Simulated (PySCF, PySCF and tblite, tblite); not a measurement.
# C5H6O2SeSi: telling isomers apart by computed NMR

Can the signals of one isomer of C5H6O2SeSi be assigned among several candidates?

Computed with tblite 0.8.0 (tight binding) and PySCF 2.14.0 (DFT, with response routines of our own); each step states its level. Atoms count from 0 throughout.

## Step 1: The starting structure

15 atoms, charge 0, multiplicity 1; geometry from: UFF geometry. This is the first candidate.

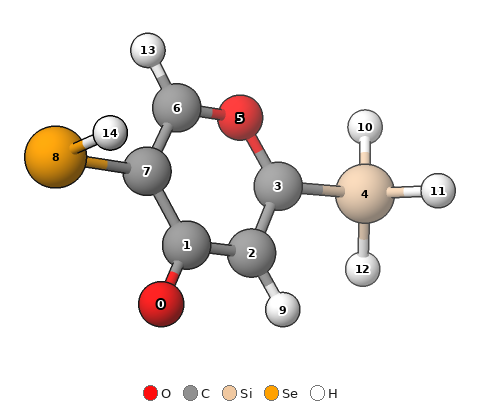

The starting geometry (oxygen red, carbon grey, silicon light orange, selenium orange, hydrogen white), atoms numbered.

## Step 2: GFN2-xTB relaxation, isomer A, conformer 1

Job settings and geometry (Å):

```
{"job": {"xc": "GFN2-xTB", "basis": "xTB", "kind": "relax"}, "charge": 0, "multiplicity": 1}
O      1.426100    -2.381000    -0.087700
C      0.936200    -1.247200     0.206100
C     -0.404900    -0.992800     0.011700
C     -0.917400     0.277200     0.347400
Si    -2.695600     0.668400     0.093100
O     -0.115500     1.196200     0.863500
C      1.185700     0.983700     1.073200
C      1.764500    -0.250000     0.763900
Se     3.638000    -0.555400     1.070300
H     -1.066100    -1.749600    -0.409500
H     -3.066300     1.837100     0.896400
H     -2.918600     0.967500    -1.334800
H     -3.527100    -0.478800     0.488400
H      1.798600     1.769300     1.493600
H      3.958000    -0.036600    -0.341500
```

Launch:

```
OMP_NUM_THREADS=1 python ens_run.py task.json out
```

This one command runs the whole study; its stages follow in the order run.

The program printed:

```text
step      E/eV     max force
  0    -727.61399    5.339
  1    -727.94162    3.991
  2    -728.10606    1.424
  3    -728.13442    0.529
  4    -728.15741    0.485
  5    -728.16701    0.259
  6    -728.17405    0.258
  7    -728.18003    0.175
  8    -728.18251    0.139
  9    -728.18475    0.135
 10    -728.18713    0.165
 11    -728.18999    0.146
 12    -728.19276    0.141
 13    -728.19531    0.149
 14    -728.19815    0.175
 15    -728.20187    0.189
 16    -728.20564    0.185
 17    -728.20904    0.171
 18    -728.21301    0.200
 19    -728.21735    0.243
 20    -728.22245    0.253
 21    -728.22913    0.243
 22    -728.23728    0.232
 23    -728.24629    0.206
 24    -728.25444    0.279
 25    -728.26481    0.514
 26    -728.24710    1.081
 27    -728.29122    0.269
 28    -728.30602    0.226
 29    -728.34194    0.416
 30    -728.35404    0.425
 31    -728.37323    0.391
 32    -728.37460    0.697
 33    -728.39674    0.362
 34    -728.41299    0.351
 35    -728.45170    0.363
 36    -728.46231    0.291
 37    -728.48235    0.258
 38    -728.49316    0.279
 39    -728.51080    0.285
 40    -728.52276    0.283
 41    -728.53313    0.226
 42    -728.53885    0.171
 43    -728.54269    0.178
 44    -728.54597    0.200
 45    -728.54933    0.146
 46    -728.55185    0.134
 47    -728.55418    0.094
 48    -728.55605    0.085
 49    -728.55749    0.080
 50    -728.55854    0.079
 51    -728.55945    0.091
 52    -728.56043    0.093
 53    -728.56152    0.081
 54    -728.56260    0.073
 55    -728.56359    0.063
 56    -728.56442    0.071
 57    -728.56499    0.057
 58    -728.56530    0.033
 59    -728.56530    0.033
 60    -728.56538    0.026
 61    -728.56553    0.030
 62    -728.56559    0.028
 63    -728.56576    0.038
 64    -728.56597    0.047
 65    -728.56625    0.058
 66    -728.56658    0.061
 67    -728.56692    0.042
 68    -728.56725    0.049
 69    -728.56760    0.052
 70    -728.56797    0.041
 71    -728.56828    0.043
 72    -728.56853    0.052
 73    -728.56873    0.047
 74    -728.56891    0.037
 75    -728.56906    0.030
 76    -728.56919    0.028
 77    -728.56930    0.026
 78    -728.56940    0.028
 79    -728.56947    0.026
 80    -728.56954    0.018
 81    -728.56961    0.020
 82    -728.56968    0.020
 83    -728.56975    0.023
 84    -728.56981    0.020
 85    -728.56984    0.014
 86    -728.56987    0.014
 87    -728.56989    0.013
 88    -728.56992    0.015
 89    -728.56995    0.013
 90    -728.56998    0.014
 91    -728.57000    0.010
 92    -728.57001    0.010
 93    -728.57002    0.012
 94    -728.57004    0.013
 95    -728.57005    0.010
 96    -728.57006    0.010
 97    -728.57008    0.010
 98    -728.57009    0.010
 99    -728.57010    0.009
100    -728.57010    0.006
101    -728.57011    0.007
102    -728.57012    0.010
103    -728.57012    0.009
104    -728.57013    0.006
105    -728.57014    0.006
106    -728.57014    0.007
107    -728.57015    0.010
108    -728.57016    0.011
109    -728.57017    0.006
110    -728.57017    0.005
111    -728.57018    0.005
112    -728.57018    0.006
113    -728.57019    0.008
114    -728.57020    0.010
115    -728.57020    0.008
116    -728.57021    0.007
117    -728.57022    0.007
118    -728.57023    0.011
119    -728.57024    0.014
120    -728.57027    0.012
121    -728.57029    0.010
122    -728.57031    0.010
123    -728.57033    0.013
124    -728.57036    0.019
125    -728.57041    0.024
126    -728.57048    0.021
127    -728.57053    0.016
128    -728.57056    0.011
129    -728.57058    0.012
130    -728.57060    0.014
131    -728.57065    0.025
132    -728.57074    0.036
133    -728.57089    0.045
134    -728.57106    0.050
135    -728.57129    0.056
136    -728.56232    0.369
137    -728.57163    0.049
138    -728.57184    0.042
139    -728.57256    0.041
140    -728.57268    0.025
141    -728.57280    0.025
142    -728.57298    0.029
143    -728.57312    0.040
144    -728.57337    0.045
145    -728.57357    0.032
146    -728.57372    0.035
147    -728.57380    0.025
148    -728.57392    0.029
149    -728.57407    0.033
150    -728.57433    0.038
151    -728.57451    0.037
152    -728.57470    0.029
153    -728.57479    0.029
154    -728.57487    0.026
155    -728.57496    0.020
156    -728.57514    0.019
157    -728.57524    0.017
158    -728.57533    0.019
159    -728.57538    0.020
160    -728.57545    0.021
161    -728.57553    0.021
162    -728.57561    0.027
163    -728.57568    0.015
164    -728.57572    0.014
165    -728.57575    0.014
166    -728.57578    0.015
167    -728.57581    0.017
168    -728.57584    0.014
169    -728.57588    0.014
170    -728.57591    0.019
171    -728.57594    0.019
172    -728.57600    0.017
173    -728.57607    0.020
174    -728.57614    0.019
175    -728.57617    0.012
176    -728.57619    0.008
177    -728.57621    0.010
178    -728.57622    0.011
179    -728.57623    0.008
180    -728.57624    0.005
181    -728.57625    0.005
182    -728.57626    0.005
183    -728.57626    0.005
184    -728.57626    0.005
185    -728.57627    0.003
```

Gain 0.962 eV; displacement 0.65 Å root mean square.

## Step 3: Shieldings, isomer A, conformer 1: B97-2/pcSseg-1 in benzene

Job settings and geometry (Å):

```
{"job": {"xc": "B97-2", "basis": "pcSseg-1", "solvent": "benzene", "kind": "nmr", "pop": true}, "charge": 0, "multiplicity": 1}
O      1.713783    -2.203469    -0.032108
C      1.113692    -1.155423     0.173524
C     -0.309061    -0.962043     0.046443
C     -0.901433     0.230446     0.291441
Si    -2.754491     0.633036     0.164815
O     -0.196830     1.309832     0.669060
C      1.134701     1.207551     0.808537
C      1.818253     0.064908     0.588931
Se     3.682079    -0.130904     0.772245
H     -0.907152    -1.806665    -0.254984
H     -3.180190     1.098261     1.483159
H     -2.889678     1.694849    -0.830216
H     -3.438851    -0.591308    -0.237112
H      1.594110     2.137039     1.114601
H      3.516653    -1.518119     0.375583
```

The program printed:

```text
coarse grid: 64840 points
cycle   1  E = -3035.6712789010  dE =  6.471e-01  |g| = 1.029e+00  |ddm| = 4.070e+00
cycle   2  E = -3035.0390440661  dE =  6.322e-01  |g| = 1.900e+00  |ddm| = 3.597e+00
cycle   3  E = -3035.7863624750  dE = -7.473e-01  |g| = 4.149e-01  |ddm| = 3.211e+00
cycle   4  E = -3035.8168922644  dE = -3.053e-02  |g| = 1.768e-01  |ddm| = 5.023e-01
cycle   5  E = -3035.8218523793  dE = -4.960e-03  |g| = 6.363e-02  |ddm| = 1.704e-01
cycle   6  E = -3035.8225842994  dE = -7.319e-04  |g| = 2.362e-02  |ddm| = 7.006e-02
cycle   7  E = -3035.8227255943  dE = -1.413e-04  |g| = 4.765e-03  |ddm| = 2.407e-02
cycle   8  E = -3035.8227298317  dE = -4.237e-06  |g| = 1.860e-03  |ddm| = 4.715e-03
final grid: 135688 points
cycle   9  E = -3035.8226895957  dE =  1.747e-06  |g| = 3.239e-03  |ddm| = 6.684e-03
cycle  10  E = -3035.8226815690  dE =  8.027e-06  |g| = 6.535e-03  |ddm| = 1.043e-02
cycle  11  E = -3035.8226922030  dE = -1.063e-05  |g| = 8.666e-04  |ddm| = 7.323e-03
cycle  12  E = -3035.8226923576  dE = -1.547e-07  |g| = 7.483e-05  |ddm| = 7.312e-04
cycle  13  E = -3035.8226923588  dE = -1.192e-09  |g| = 1.004e-05  |ddm| = 6.231e-05
cycle  14  E = -3035.8226923588  dE = -1.864e-11  |g| = 8.196e-06  |ddm| = 1.641e-05
converged SCF energy = -3035.8226923588

GIAO shielding tensors (ppm)
atom      isotropic    diamagn.    paramagn.     s11        s22        s33       span
  0 O     -133.065     399.126    -532.191   -543.245   -200.775    344.824    888.069
  1 C       17.933     246.685    -228.753    -64.317    -13.130    131.245    195.562
  2 C       62.552     258.879    -196.327    -31.376     73.499    145.531    176.906
  3 C       14.443     256.617    -242.174    -80.598     17.547    106.380    186.978
  4 Si     425.168     880.194    -455.026    397.870    420.953    456.683     58.813
  5 O       74.757     397.906    -323.149    -74.273    -51.728    350.271    424.544
  6 C       32.173     246.925    -214.752    -67.123     58.583    105.059    172.182
  7 C       45.849     267.232    -221.383    -18.140     30.406    125.281    143.422
  8 Se    1920.479    2996.630   -1076.151   1356.332   2065.154   2339.953    983.621
  9 H       24.996      33.317      -8.321     22.038     23.895     29.054      7.017
 10 H       27.409      28.175      -0.766     24.110     25.974     32.143      8.033
 11 H       27.405      28.566      -1.160     24.122     25.954     32.140      8.019
 12 H       27.671      28.704      -1.032     23.991     26.736     32.286      8.295
 13 H       23.492      29.325      -5.833     18.026     23.217     29.234     11.207
 14 H       24.820      29.574      -4.755     13.028     22.083     39.348     26.320
```

It took 45 s on 1 thread of AMD EPYC 7B13, shared host; peak memory 1.1 GiB.

In short: HOMO -6.19 eV, LUMO -1.64 eV; dipole 4.43 D.

Orbitals, density, ELF and potential are computed afterwards from the orbital file.

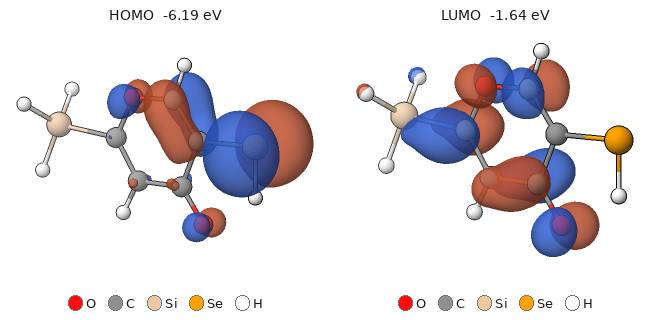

Frontier orbitals at B97-2/pcSseg-1; each surface holds 70 % of the orbital's density, blue and red mark the sign.

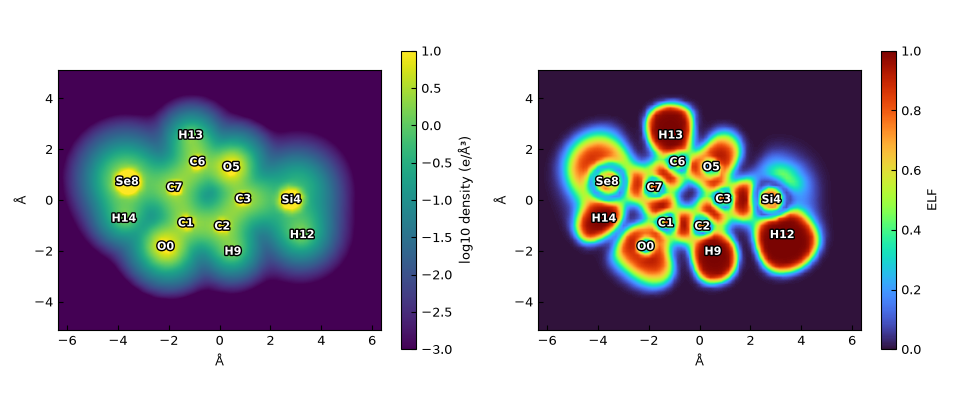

Density (left) and ELF (right) in a plane through or near 13 of the atoms.

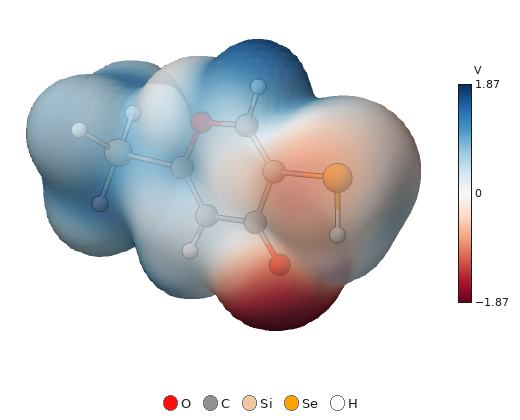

The potential that a unit positive charge feels on the 0.002 e/bohr³ surface, from -1.87 V near O0 to 1.61 V near H13.

## Step 4: Single-point energy, isomer A, conformer 1: B3LYP/def2-SVP in benzene

Changed since step 3:

```diff
@@ -1,2 +1,2 @@
-{"job": {"xc": "B97-2", "basis": "pcSseg-1", "solvent": "benzene", "kind": "nmr", "pop": true}, "charge": 0, "multiplicity": 1}
+{"job": {"xc": "B3LYP", "basis": "def2-SVP", "solvent": "benzene", "kind": "sp"}, "charge": 0, "multiplicity": 1}
 O      1.713783    -2.203469    -0.032108
```

The program printed:

```text
coarse grid: 64840 points
cycle   1  E = -3034.8553127647  dE =  6.948e-01  |g| = 8.849e-01  |ddm| = 4.600e+00
cycle   2  E = -3034.1163928794  dE =  7.389e-01  |g| = 1.989e+00  |ddm| = 4.423e+00
cycle   3  E = -3034.9938886524  dE = -8.775e-01  |g| = 2.986e-01  |ddm| = 3.806e+00
cycle   4  E = -3035.0095470202  dE = -1.566e-02  |g| = 1.578e-01  |ddm| = 4.499e-01
cycle   5  E = -3035.0139601047  dE = -4.413e-03  |g| = 4.991e-02  |ddm| = 1.652e-01
cycle   6  E = -3035.0145131860  dE = -5.531e-04  |g| = 1.672e-02  |ddm| = 6.353e-02
cycle   7  E = -3035.0145854180  dE = -7.223e-05  |g| = 4.381e-03  |ddm| = 2.074e-02
cycle   8  E = -3035.0145893466  dE = -3.929e-06  |g| = 1.322e-03  |ddm| = 4.563e-03
final grid: 135688 points
cycle   9  E = -3035.0145557719  dE =  1.254e-06  |g| = 2.663e-03  |ddm| = 6.595e-03
cycle  10  E = -3035.0145486008  dE =  7.171e-06  |g| = 6.096e-03  |ddm| = 1.056e-02
cycle  11  E = -3035.0145575032  dE = -8.902e-06  |g| = 4.867e-04  |ddm| = 7.461e-03
cycle  12  E = -3035.0145575576  dE = -5.438e-08  |g| = 5.052e-05  |ddm| = 4.857e-04
cycle  13  E = -3035.0145575581  dE = -5.148e-10  |g| = 1.270e-05  |ddm| = 5.171e-05
converged SCF energy = -3035.0145575581
```

Run time: 12 s. Hardware: 1 thread of AMD EPYC 7B13, shared host; peak memory 0.95 GiB.

In short: HOMO -6.03 eV, LUMO -1.60 eV; dipole 4.15 D.

## Step 5: The ensemble, isomer A: properties at B97-2/pcSseg-1 in benzene

Job settings and geometry (Å):

```
{"job": {"study": "conf", "smiles": "O=c1cc([SiH3])occ1[SeH]", "search": {"seed": 6784, "n_embed": 60, "ff_keep": 14, "window": 2.5, "nmax": 2, "temps": [250, 298.15, 350], "t_ref": 298.15, "order": 0.002}, "level": {"nmr": {"xc": "B97-2", "basis": "pcSseg-1", "solvent": "benzene"}, "sp": {"xc": "B3LYP", "basis": "def2-SVP", "solvent": "benzene"}}, "kind": "conf"}, "charge": 0, "multiplicity": 1}
O      1.713783    -2.203469    -0.032108
C      1.113692    -1.155423     0.173524
C     -0.309061    -0.962043     0.046443
C     -0.901433     0.230446     0.291441
Si    -2.754491     0.633036     0.164815
O     -0.196830     1.309832     0.669060
C      1.134701     1.207551     0.808537
C      1.818253     0.064908     0.588931
Se     3.682079    -0.130904     0.772245
H     -0.907152    -1.806665    -0.254984
H     -3.180190     1.098261     1.483159
H     -2.889678     1.694849    -0.830216
H     -3.438851    -0.591308    -0.237112
H      1.594110     2.137039     1.114601
H      3.516653    -1.518119     0.375583
```

The program printed:

```text
conformer  sym    E(xTB)   E(DFT)   G(298.15 K)  weight  dipole/D
    1     Cs      0.000    0.000    0.000   1.0000    4.150

mean shielding (ppm) by class
class atoms           250 K   298.15 K      350 K
  0 O  0           -133.065   -133.065   -133.065
  1 C  1             17.933     17.933     17.933
  2 C  2             62.552     62.552     62.552
  3 C  3             14.443     14.443     14.443
  4 Si 4            425.168    425.168    425.168
  5 O  5             74.757     74.757     74.757
  6 C  6             32.173     32.173     32.173
  7 C  7             45.849     45.849     45.849
  8 Se 8           1920.479   1920.479   1920.479
  9 H  9             24.996     24.996     24.996
 10 H  10,11,12      27.495     27.495     27.495
 11 H  13            23.492     23.492     23.492
 12 H  14             24.82      24.82      24.82
```

The search (ETKDG and KDG, UFF, GFN2-xTB) embedded 60 structures, kept 1 distinct ones after the force field and 1 after xTB; 1 was carried on (window 2.5 kcal/mol at the search's own energies). Energies: B3LYP/def2-SVP in benzene with D3(BJ).

The conformers at 298 K:

```
no.  group  mirror pair  ΔE xTB  ΔE DFT    ΔG  weight (%)  μ (D)  C1–C7–Se8–H14 (°)     A, B, C (GHz)
  1     Cs           no    0.00    0.00  0.00       100.0   4.15                  0  2.93, 0.44, 0.38
```

Energies in kcal/mol. ΔG holds xTB vibrations and rotation, symmetry numbers and mirror pairs.

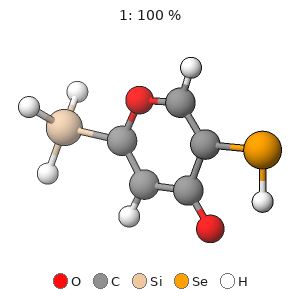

The one conformer.

Shifts against references run at the same level (1H TMS 31.81, 13C TMS 186.6, 29Si TMS 354.3 ppm of shielding), by class of atoms, at 298 K:

```
        atoms                                          environment     average
           C3  substituted aromatic carbon next to the ring oxygen       172.1
           C1                                 ring carbonyl carbon       168.7
           C6                  aromatic CH next to the ring oxygen       154.4
           C7                          substituted aromatic carbon       140.7
           C2                                          aromatic CH       124.0
          H13   hydrogen on an aromatic CH next to the ring oxygen        8.32
          H14                   hydrogen on a selenium bonded to C        6.99
           H9                           hydrogen on an aromatic CH        6.82
H10, H11, H12                    hydrogen on a silicon bonded to C        4.32
           O0                                      carbonyl oxygen  -133.1 (σ)
           O5                                 aromatic ring oxygen    74.8 (σ)
          Si4                             silicon bonded to C, 3 H       -70.8
          Se8                              selenium bonded to C, H    1920 (σ)
```

Effective distances for nuclear Overhauser effects, ⟨r⁻⁶⟩^(−1/6) over all pairs of two classes (Å): H9···H10 3.26.

## Step 6: GFN2-xTB relaxation, isomer B, conformer 1

Job settings and geometry (Å):

```
{"job": {"xc": "GFN2-xTB", "basis": "xTB", "kind": "relax"}, "charge": 0, "multiplicity": 1}
O      1.015000     2.872700    -0.426000
C      0.755900     1.650000    -0.321700
C     -0.542000     1.200100    -0.129700
C     -0.786800    -0.163400    -0.022400
Si    -2.497700    -0.807300     0.248000
O      0.222400    -1.032400    -0.065200
C      1.489400    -0.640300    -0.235600
Se     2.888000    -1.953400    -0.287600
C      1.803300     0.710300    -0.362500
H     -1.372900     1.912500    -0.083900
H     -2.545200    -2.239800    -0.090000
H     -2.887700    -0.614200     1.647100
H     -3.431900    -0.071500    -0.621300
H      3.065400    -1.858100     1.227900
H      2.820400     1.042800    -0.499100
```

The program printed:

```text
step      E/eV     max force
  0    -727.75061    4.353
  1    -727.99701    3.212
  2    -728.12094    1.187
  3    -728.14729    0.549
  4    -728.17170    0.342
  5    -728.18219    0.415
  6    -728.19367    0.368
  7    -728.20128    0.236
  8    -728.20534    0.184
  9    -728.20915    0.190
 10    -728.21258    0.193
 11    -728.21550    0.163
 12    -728.21742    0.136
 13    -728.21894    0.137
 14    -728.22100    0.141
 15    -728.22351    0.179
 16    -728.22560    0.147
 17    -728.22720    0.154
 18    -728.22856    0.133
 19    -728.22980    0.088
 20    -728.23111    0.095
 21    -728.23239    0.111
 22    -728.23359    0.114
 23    -728.23483    0.112
 24    -728.23643    0.106
 25    -728.23850    0.124
 26    -728.24064    0.113
 27    -728.24220    0.094
 28    -728.24306    0.069
 29    -728.24362    0.059
 30    -728.24410    0.062
 31    -728.24464    0.075
 32    -728.24533    0.086
 33    -728.24631    0.088
 34    -728.24761    0.097
 35    -728.24914    0.095
 36    -728.25091    0.117
 37    -728.25301    0.123
 38    -728.25569    0.223
 39    -728.25851    0.234
 40    -728.26153    0.554
 41    -728.27043    0.225
 42    -728.28141    0.175
 43    -728.29402    0.538
 44    -728.30709    0.331
 45    -728.31783    0.315
 46    -728.32831    0.278
 47    -728.33879    0.193
 48    -728.34621    0.192
 49    -728.35142    0.163
 50    -728.35450    0.187
 51    -728.35903    0.189
 52    -728.36319    0.201
 53    -728.36742    0.171
 54    -728.37034    0.125
 55    -728.37244    0.117
 56    -728.37421    0.130
 57    -728.37680    0.128
 58    -728.38223    0.136
 59    -728.38528    0.130
 60    -728.38828    0.124
 61    -728.39157    0.115
 62    -728.39484    0.120
 63    -728.39713    0.088
 64    -728.39819    0.109
 65    -728.39839    0.096
 66    -728.39923    0.078
 67    -728.39980    0.095
 68    -728.40098    0.116
 69    -728.40182    0.096
 70    -728.40257    0.056
 71    -728.40301    0.048
 72    -728.40328    0.052
 73    -728.40342    0.028
 74    -728.40342    0.028
 75    -728.40347    0.026
 76    -728.40361    0.033
 77    -728.40366    0.041
 78    -728.40376    0.045
 79    -728.40384    0.023
 80    -728.40387    0.018
 81    -728.40390    0.023
 82    -728.40394    0.038
 83    -728.40401    0.042
 84    -728.40409    0.036
 85    -728.40419    0.027
 86    -728.40428    0.026
 87    -728.40434    0.023
 88    -728.40440    0.026
 89    -728.40447    0.026
 90    -728.40453    0.022
 91    -728.40458    0.018
 92    -728.40462    0.014
 93    -728.40464    0.012
 94    -728.40466    0.012
 95    -728.40467    0.009
 96    -728.40468    0.009
 97    -728.40469    0.010
 98    -728.40471    0.017
 99    -728.40474    0.020
100    -728.40477    0.016
101    -728.40480    0.013
102    -728.40484    0.016
103    -728.40488    0.025
104    -728.40493    0.026
105    -728.40497    0.015
106    -728.40499    0.012
107    -728.40502    0.014
108    -728.40505    0.020
109    -728.40510    0.021
110    -728.40514    0.020
111    -728.40519    0.018
112    -728.40525    0.022
113    -728.40533    0.026
114    -728.40540    0.022
115    -728.40545    0.017
116    -728.40550    0.015
117    -728.40554    0.024
118    -728.40559    0.024
119    -728.40564    0.018
120    -728.40568    0.020
121    -728.40573    0.023
122    -728.40581    0.042
123    -728.40595    0.056
124    -728.40614    0.049
125    -728.40633    0.033
126    -728.40652    0.034
127    -728.40672    0.046
128    -728.40699    0.062
129    -728.40729    0.065
130    -728.40387    0.213
131    -728.40762    0.041
132    -728.40778    0.029
133    -728.40809    0.052
134    -728.40823    0.025
135    -728.40834    0.023
136    -728.40867    0.032
137    -728.40879    0.034
138    -728.40896    0.041
139    -728.40916    0.047
140    -728.40946    0.054
141    -728.40959    0.060
142    -728.40990    0.079
143    -728.41001    0.024
144    -728.41008    0.016
145    -728.41012    0.016
146    -728.41017    0.017
147    -728.41021    0.015
148    -728.41025    0.016
149    -728.41029    0.014
150    -728.41032    0.012
151    -728.41035    0.011
152    -728.41037    0.012
153    -728.41039    0.011
154    -728.41042    0.010
155    -728.41045    0.014
156    -728.41048    0.021
157    -728.41051    0.022
158    -728.41054    0.016
159    -728.41056    0.014
160    -728.41058    0.011
161    -728.41059    0.012
162    -728.41060    0.013
163    -728.41062    0.013
164    -728.41064    0.016
165    -728.41068    0.015
166    -728.41071    0.013
167    -728.41073    0.010
168    -728.41073    0.007
169    -728.41074    0.005
170    -728.41074    0.005
171    -728.41074    0.003
```

Gain 0.660 eV; displacement 0.56 Å root mean square.

(Continued in part 2 of 4.)
